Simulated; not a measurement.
# Calculations on CH₃ and related structures

## 1. Relaxation

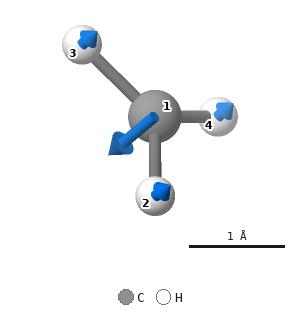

A relaxation of CH₃ (multiplicity 2). The starting structure is drawn; blue arrows show the displacements, magnified 20 times. The two geometries are superimposed by the best rigid fit.

The picture is a ball-and-stick view, seen from a free direction.

These are results of UKS PBE0-D4/def2-TZVP, not measurements. Set-up: force threshold 0.005 eV/Å; at most 200 steps.

### Describe the change and its energy.

The energy falls by 0.08 kcal/mol in 2 accepted moves (3 points after the start). The largest force component goes from 0.092 to 0.00059 eV/Å. The line search rejected the trial step at point 1 of the run, counted from 0. The atom that moves furthest after the best rigid fit is C1 (0.038 Å). Largest moves by element: C 0.038 Å, H 0.013 Å. The run took about 2.9 core-seconds on a shared host.

## 2. Relaxation

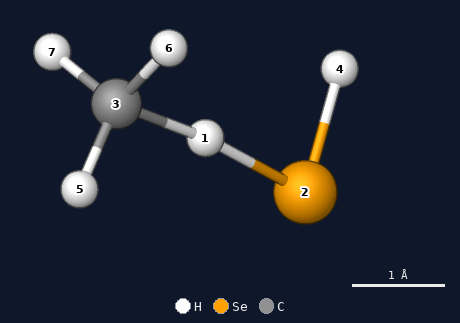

This is the input geometry for a relaxation of CH₅Se (multiplicity 2) (started from a transition state, displaced along its imaginary mode). Style: ball-and-stick. Shown from a free direction.

The calculation used UKS PBE0-D4/def2-TZVP.

Input
```yaml
crystal:
  periodic: [false, false, false]
  atoms:
    - {symbol: H, position_ang: [0.153011, -0.417180, 0.023328]}
    - {symbol: Se, position_ang: [1.044163, -1.712892, 0.290074]}
    - {symbol: C, position_ang: [-0.717870, 0.613540, -0.263045]}
    - {symbol: H, position_ang: [2.133885, -0.915213, 0.885122]}
    - {symbol: H, position_ang: [-1.573448, 0.152086, -0.762797]}
    - {symbol: H, position_ang: [-0.933281, 1.020475, 0.731776]}
    - {symbol: H, position_ang: [-0.106559, 1.259184, -0.904454]}
basis:
  gaussian: {orbitals: def2-TZVP}
magnetization: {spin_polarized: true, initial_magnetization: 1}
hamiltonian: {xc: pbe0, dispersion: d4}
relax: {f_tol: 0.005, max_steps: 200}
```

Where does the relaxation end?

The atom that moves furthest after the best rigid fit is H1 (1.12 Å). Largest moves by element: H 1.12 Å, Se 1.11 Å, C 0.15 Å. Some distances before and after: H1–Se2 1.595 → 3.334 Å, Se2–C3 2.970 → 3.743 Å, H1–C3 1.379 → 1.090 Å, C3–H6 1.096 → 1.090 Å. Bonds break, among them: H1–Se2 (1.60 → 3.33 Å). Bond angles that change, for instance: H1–C3–H6 102.3° → 109.8°, H6–C3–H7 115.0° → 109.5°, H5–C3–H6 114.7° → 109.3°. Over 31 accepted moves (35 points after the start) the energy falls by 20.9 kcal/mol. The largest force component goes from 1.6 to 0.0021 eV/Å. The line search rejected the trial steps at points 9, 24, 26, 29 of the run, counted from 0. The forces were under the threshold at step 23 (counted from 0), but the run went on from there.

History of the run:

| step | E − E(0), kcal/mol | largest force component, eV/Å | note |
| --- | --- | --- | --- |
| 0 | 0.00 | 1.6350 |  |
| 1 | -4.18 | 1.7270 |  |
| 2 | -12.70 | 0.8235 |  |
| 3 | -17.47 | 0.5308 |  |
| 4 | -19.58 | 0.1826 |  |
| 5 | -20.35 | 0.0524 |  |
| 6 | -20.54 | 0.0715 |  |
| 7 | -20.55 | 0.1263 |  |
| 8 | -20.58 | 0.0062 |  |
| 9 | -20.57 | 0.2133 | rejected |
| 10 | -20.59 | 0.0078 |  |
| 11 | -20.60 | 0.1488 |  |
| 13 | -20.68 | 0.0389 |  |
| 14 | -20.72 | 0.1287 |  |
| 15 | -20.74 | 0.1525 |  |
| 17 | -20.81 | 0.0835 |  |
| 18 | -20.83 | 0.1383 |  |
| 19 | -20.86 | 0.0600 |  |
| 21 | -20.88 | 0.0932 |  |
| 22 | -20.89 | 0.0241 |  |
| 23 | -20.89 | 0.0018 |  |
| 24 | -20.89 | 0.0848 | rejected |
| 26 | -20.89 | 0.0967 | rejected |
| 27 | -20.90 | 0.0110 |  |
| 28 | -20.90 | 0.0157 |  |
| 30 | -20.90 | 0.0088 |  |
| 31 | -20.90 | 0.0223 |  |
| 32 | -20.90 | 0.0071 |  |
| 34 | -20.90 | 0.0064 |  |
| 35 | -20.90 | 0.0021 |  |

The structure at the end:

```xyz
7

H    -0.5584   -0.4362   -0.8480
Se    1.5685   -1.9129    1.2517
C    -0.7534    0.5285   -0.3790
H     2.2036   -0.7331    0.6458
H    -1.7278    0.8950   -0.7011
H    -0.7502    0.4189    0.7057
H     0.0174    1.2398   -0.6752
```

After the run, drawn alike:

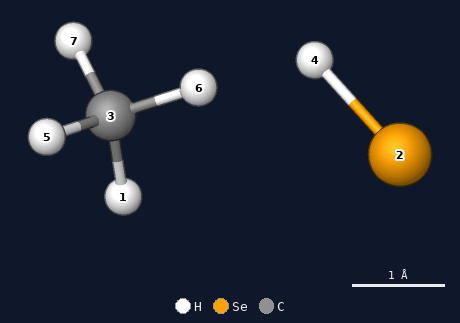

## 3. Reaction

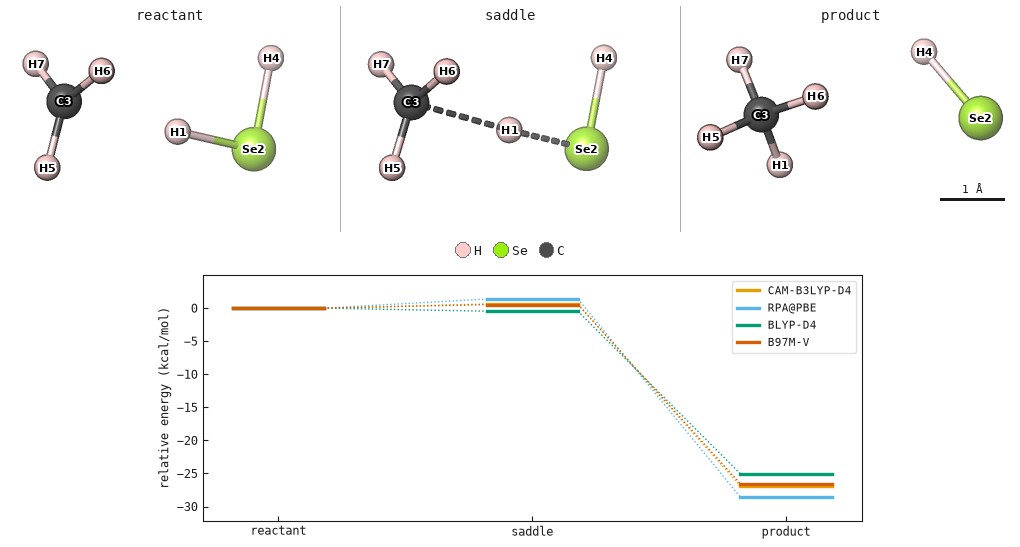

A reaction step of CH$_{5}$Se (multiplicity 2), with its energy diagram. A ball-and-stick model, seen at a tilt. Dashed sticks mark bonds that form or break.

Stationary points at PBE0-D4/def2-TZVP, single-point energies with CAM-B3LYP-D4, RPA@PBE, BLYP-D4, B97M-V (def2-TZVPP where no basis is named). The energies are electronic, without zero-point or thermal terms, and both ends are the minima reached downhill from the saddle, with any fragments still in contact.

### What happens, and what does it cost?

Counted by bonded pieces, the reactant holds CH₃ + H₂Se and the product holds CH₄ + HSe. From the reactant over the saddle to the product, a bond forms: H1–C3 (2.22 → 1.92 → 1.09 Å). A bond breaks: H1–Se2 (1.48 → 1.51 → 3.33 Å). The saddle has one imaginary mode, 104i cm⁻¹. With CAM-B3LYP-D4 the barrier is 0.6 kcal/mol from the reactant and 27.5 kcal/mol from the product, and the product lies 26.9 kcal/mol below the reactant. By Pauling bond orders of the changing bonds the saddle lies closer to the reactant, the higher end, as Hammond's postulate suggests.

```tsv
level	barrier from the reactant (kcal/mol)	barrier from the product (kcal/mol)	the product less the reactant (kcal/mol)
CAM-B3LYP-D4	0.6	27.5	−26.9
RPA@PBE	1.4	30.0	−28.6
BLYP-D4	−0.5	24.6	−25.1
B97M-V	0.5	27.1	−26.5
```

Limits of the set-up: the start holds two separate molecules, 2.2 Å apart at their closest, whose relative position is a soft coordinate.

## 4. Reaction

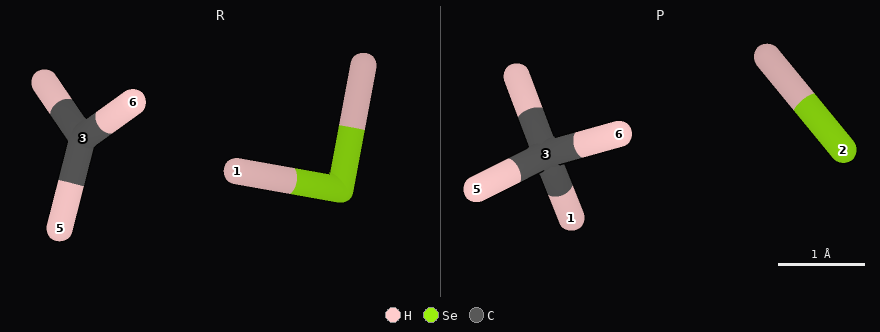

Reactant (R) and product (P) of one elementary step of CH₅Se (multiplicity 2). The picture is a stick view, seen at a tilt.

Stationary points at PBE0-D4/def2-TZVP, single-point energies with CCSD(T)/CBS, CAM-B3LYP-D4, BLYP-D4 (def2-TZVPP where no basis is named). The energies are electronic, without zero-point or thermal terms, and both ends are the minima reached downhill from the saddle, with any fragments still in contact. CCSD(T)/CBS stands for a frozen-core estimate: MP2 correlation extrapolated from def2-TZVPP and def2-QZVPP, CCSD(T) minus MP2 from the smaller set.

**Predict the saddle point between them and the barrier.**

Counted by bonded pieces, R holds CH₃ + H₂Se and P holds CH₄ + HSe. From R over the saddle to P, a bond forms: C–H (2.22 → 1.92 → 1.09 Å). A bond breaks: H–Se (1.48 → 1.51 → 3.33 Å). The saddle has one imaginary mode, 104i cm⁻¹. With CCSD(T)/CBS the barrier is 4.5 kJ/mol from R and 113.1 kJ/mol from P, and P lies 108.6 kJ/mol below R. By Pauling bond orders of the changing bonds the saddle lies closer to R, the higher end, as Hammond's postulate suggests.

```
       level  barrier from R (kJ/mol)  barrier from P (kJ/mol)  P less R (kJ/mol)
 CCSD(T)/CBS                      4.5                    113.1             −108.6
CAM-B3LYP-D4                      2.6                    115.1             −112.5
     BLYP-D4                     −1.9                    102.9             −104.8
```

Against CCSD(T)/CBS, CAM-B3LYP-D4 comes closest on the barrier from R (−1.9 kJ/mol) and BLYP-D4 misses most (−6.4 kJ/mol).

The saddle point in the same view, with dashed sticks for the bonds that form or break:

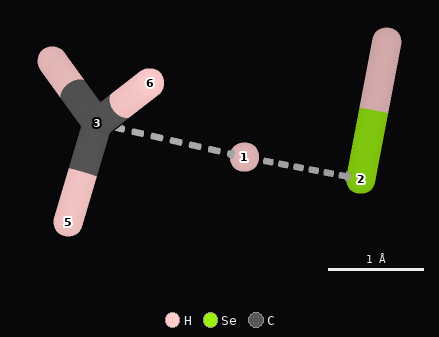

Limits of the set-up: the start holds two separate molecules, 2.2 Å apart at their closest, whose relative position is a soft coordinate.
